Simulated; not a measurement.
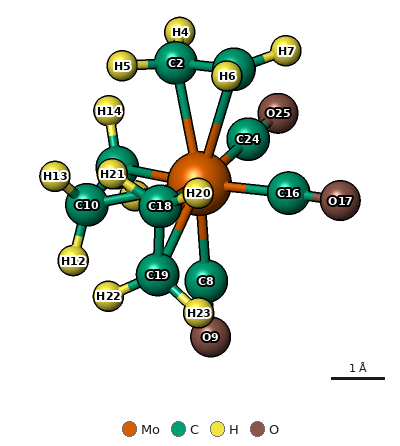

The structure (ball-and-stick view, seen at a tilt; atoms are numbered from 1 in the order of the input). Sticks mark near contacts.

**C9H12MoO3: a changed input and its effect**

System: C9H12MoO3 (fac-Mo(C2H4)3(CO)3), multiplicity 3.
Method of run A: UKS PBE0-D4/def2-TZVP.

The geometry comes from this level: PBE-D4/def2-SVP. Text and figures count atoms from 1; the logs count them from 0 in places.

## Input, run A
```yaml
crystal:
  periodic: [false, false, false]
  atoms:
    - {symbol: Mo, position_ang: [-0.244680, -0.253881, -0.251838]}
    - {symbol: C, position_ang: [0.211359, -0.681223, 2.020997]}
    - {symbol: C, position_ang: [-1.186386, -0.492065, 2.083691]}
    - {symbol: H, position_ang: [0.652768, -1.669215, 2.223588]}
    - {symbol: H, position_ang: [0.883931, 0.168883, 2.236452]}
    - {symbol: H, position_ang: [-1.617010, 0.481029, 2.361983]}
    - {symbol: H, position_ang: [-1.854271, -1.361609, 2.180731]}
    - {symbol: C, position_ang: [-0.129223, -0.246271, -2.264081]}
    - {symbol: O, position_ang: [-0.050707, -0.276411, -3.428876]}
    - {symbol: C, position_ang: [2.017182, 0.237978, -0.689513]}
    - {symbol: C, position_ang: [2.102505, -1.154659, -0.474211]}
    - {symbol: H, position_ang: [2.214163, 0.664359, -1.685186]}
    - {symbol: H, position_ang: [2.219346, 0.929716, 0.148413]}
    - {symbol: H, position_ang: [2.385764, -1.562296, 0.507349]}
    - {symbol: H, position_ang: [2.214544, -1.836595, -1.330854]}
    - {symbol: C, position_ang: [-2.259627, -0.170790, -0.243172]}
    - {symbol: O, position_ang: [-3.425553, -0.113385, -0.273967]}
    - {symbol: C, position_ang: [-0.717104, 2.008174, 0.205239]}
    - {symbol: C, position_ang: [-0.506365, 2.071381, -1.189318]}
    - {symbol: H, position_ang: [-1.715335, 2.194780, 0.630322]}
    - {symbol: H, position_ang: [0.118442, 2.237628, 0.891223]}
    - {symbol: H, position_ang: [0.468638, 2.366049, -1.604475]}
    - {symbol: H, position_ang: [-1.366479, 2.156242, -1.870848]}
    - {symbol: C, position_ang: [-0.202749, -2.266344, -0.130775]}
    - {symbol: O, position_ang: [-0.213151, -3.431473, -0.052896]}
basis:
  gaussian: {orbitals: def2-TZVP, initial_orbitals: start.molden}
magnetization: {spin_polarized: true, initial_magnetization: 2}
hamiltonian: {xc: pbe0, dispersion: d4}
scf: {omitted_lower_state_checks: [starts]}
output: {orbitals: {seedname: orbitals}}
```

Command:
```bash
dft run in.yaml --threads 4 --pin off --events-out ev --progress --plain --max-ram 9574MiB
```

Hardware: 4 threads of Intel Xeon @ 2.50GHz, 180 GiB of memory available, shared host.

## Output (run A)
```
Functional definition: PBE0
  parameter a = 0.25
  parameter kappa = 0.804
  parameter beta = 0.06672455060314922
  exchange = (1 - a)*pbe_x(kappa = kappa, mu = beta*pi^2/3) + a*exact_x
  correlation = pbe_c(beta = beta)
these checks for a lower state are left out or cut short: starts
2979 factors; their error is unknown
mean field evaluation 1: about -17502.9539 eV, gradient 1.5e2 eV
mean field evaluation 2: about -17510.9534 eV, gradient 7.0e0 eV
mean field evaluation 4: about -17511.2680 eV, gradient 5.6e-1 eV
mean field evaluation 8: about -17511.2706 eV, gradient 9.7e-5 eV
mean field -17511.27063534 eV, -643.5273262833 hartree, gradient 9.4e-6 eV, S^2 2.009112; 0 other end points of the search recorded, 0 dependent functions left out
reference -17511.27068224 eV, -643.5273280068 hartree; 53, 51 occupied and 431, 433 virtual orbitals, 2979 factors
Total energy: -17512.07628754 eV, -643.5569334553 hartree
Checks for a lower state left out: starts
```

For run B the input was changed thus:
```diff
-hamiltonian: {xc: pbe0, dispersion: d4}
+hamiltonian: {xc: r2scan, dispersion: d4}
```

How does run B compare with run A?

The total energies belong to different models, so their difference says nothing on which is more stable or more accurate. The HOMO goes from −3.25 to −2.82 eV. The LUMO goes from −3.77 to −4.63 eV. Where the LUMO lies below the HOMO, the two belong to different spins, or the levels aren't filled from the bottom. On the same kind of shared host run B took about 0.63 times as long.

## Output (run B)
```
Functional definition: r2SCAN
  parameter k0 = 0.174
  parameter k1 = 0.065
  parameter a1 = 4.9479
  exchange = r2scan_x(k0 = k0, k1 = k1, a1 = a1)
  correlation = r2scan_c
these checks for a lower state are left out or cut short: starts
2909 factors; their error is unknown
mean field evaluation 1: about -17522.9005 eV, gradient 5.8e0 eV
mean field evaluation 2: about -17523.0482 eV, gradient 1.7e-1 eV
mean field evaluation 4: about -17522.9908 eV, gradient 2.2e-3 eV
mean field evaluation 8: about -17522.9908 eV, gradient 1.1e-5 eV
mean field -17522.99082380 eV, -643.9580352649 hartree, gradient 1.1e-5 eV, S^2 2.008385; 0 other end points of the search recorded, 0 dependent functions left out
reference -17522.99084421 eV, -643.9580360150 hartree; 53, 51 occupied and 431, 433 virtual orbitals, 2909 factors
Total energy: -17523.25170572 eV, -643.9676224987 hartree
Checks for a lower state left out: starts
```

## The two runs side by side

| quantity | run A | run B |
| --- | --- | --- |
| outcome | converged | converged |
| total energy (hartree) | −643.556933 | −643.967622 |
| HOMO (eV) | −3.25 | −2.82 |
| LUMO (eV) | −3.77 | −4.63 |
| ⟨S²⟩ | 2.009 | 2.008 |
| basis functions | 484 | 484 |
| wall time (shared host) | 4.4 min | 2.8 min |
